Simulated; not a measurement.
# Layer-resolved density of states of three layers of MoGe₂N₄

The density of states of three layers of MoGe₂N₄, projected onto the atoms of each layer (PBE-D3(BJ), 24 × 24 k-points in the plane). Symbols along the top name the layers, the dashed line is the valence edge. The brightest or darkest 1 % of values share one colour.

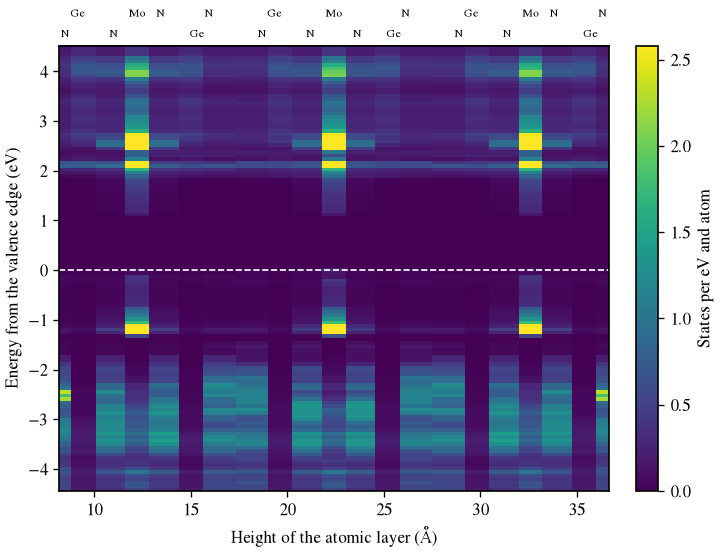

On this mesh of k-points the gap is 1.07 eV, and no layer has states in it. In the top 1 eV of the valence band the Mo layers at 12.2, 22.4 and 32.6 Å have the most states per atom (0.46 per eV), in the lowest 1 eV of the conduction band the Mo layers at 12.2, 22.4 and 32.6 Å (0.54). The sheet is a model: the run doesn't tell whether it can be made.

Values given without a source come from calculations.

Cost of the run (SCF and DOS, PBE-D3(BJ), Ge2MoN4, 21 atoms, k-mesh 24×24×1, cutoff 420 eV): 2.3 min of wall time on 4 threads of Arm Neoverse V2, shared host.
